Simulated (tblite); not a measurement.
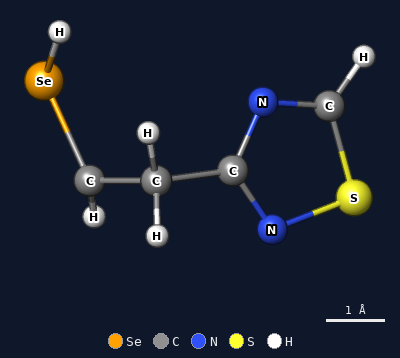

Starting structure of C$_{4}$H$_{5}$N$_{2}$SSe (multiplicity 2). Style: ball-and-stick. Shown at a tilt.

Method: GFN2-xTB geometry optimisation, gas phase (tblite).

```xyz
13

Se    2.4000    0.1424    1.6791
C     1.6645   -0.9922    0.3011
C     0.9292   -0.2910   -0.7574
C    -0.5534   -0.1234   -0.4816
N    -1.0407    0.9157    0.1731
C    -2.3492    0.8607    0.3117
S    -2.9903   -0.5434   -0.3687
N    -1.4351   -1.0354   -0.8427
H     2.6864    1.5144    1.0311
H     1.2023   -1.9244    0.6814
H     1.0450   -0.8561   -1.6904
H     1.3896    0.7205   -0.8708
H    -2.9526    1.6127    0.8164
```

> What does the optimiser find from here?

The energy falls by 52.9 kJ/mol in 82 geometry steps. H9 moves most after the best rigid fit: 0.80 Å. By element the largest moves are H 0.80 Å, Se 0.69 Å, C 0.35 Å, N 0.29 Å, S 0.21 Å. Some distances before and after: Se1–H9 1.544 → 1.451 Å, Se1–C2 1.931 → 1.848 Å, S7–N8 1.699 → 1.634 Å, C6–S7 1.687 → 1.729 Å. Bond angles that change, for instance: C2–Se1–H9 107.1° → 95.5°, C2–C3–C4 114.3° → 106.7°, Se1–C2–C3 115.2° → 119.8°. Among other motions, torsion angles change about C2–C3 by about 30°, C3–C4 by about 20°.

The structure at the end:

```xyz
13

Se    1.7405    0.2820    1.8125
C     1.6128   -0.8572    0.3626
C     0.9681   -0.3831   -0.8996
C    -0.4650   -0.1248   -0.5793
N    -0.7770    0.8792    0.2798
C    -2.0469    0.8784    0.4969
S    -2.8567   -0.3798   -0.3703
N    -1.4392   -0.8772   -1.0145
H     1.8847    1.4932    1.0263
H     1.4624   -1.8897    0.6466
H     1.0386   -1.1412   -1.6780
H     1.4275    0.5500   -1.2374
H    -2.5542    1.5707    1.1367
```

The end point in the same view:

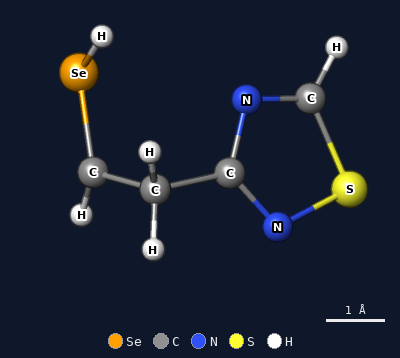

Run time: the GFN2-xTB geometry optimisation behind this (13 atoms in its input) took 0.44 s of wall time on one thread of AMD EPYC 9R45, with a peak memory of 0.18 GiB. The host was shared with other jobs, which can slow a run.
